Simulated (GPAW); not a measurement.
# Sb: electron bands

A single layer of Sb with a hexagonal cell, 1.6 Å from its lowest to its highest nuclei, with a = 3.989 Å in the plane. These bands were computed with LDA in GPAW (a plane-wave cutoff of 450 eV). Dots are the computed points. Zero is the top of the valence band.

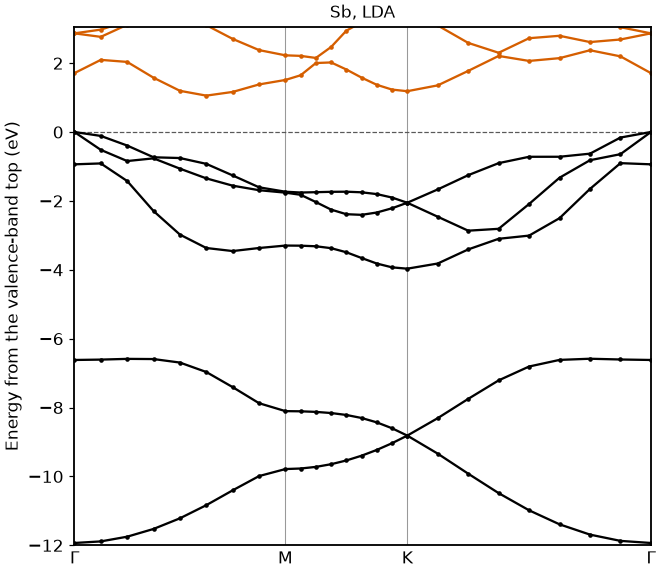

**Where on the path does the valence band peak?** At Γ.

**Where does the lowest empty state lie?** Between M and Γ (about 38 % of the way from M).

**Is the gap on this path direct, and how large is it?** Indirect, 1.06 eV; the smallest vertical gap is 1.71 eV.

LDA as a rule gives too small a gap, so the measured one is probably larger. Spin–orbit coupling is left out.

Wall times in the study that this comes from, which may hold more runs than are used here (GPAW, LDA, Sb, 2 atoms, cutoff 450 eV), all on 4 MPI ranks of Arm Neoverse V1, shared host:

| run | k-mesh | wall time |
| --- | --- | --- |
| SCF | 9×9×1 | 6.7 s |
| bands | – | 14 s |

Each time is that of one step. Some steps read the files of earlier runs, which need not all be listed here.
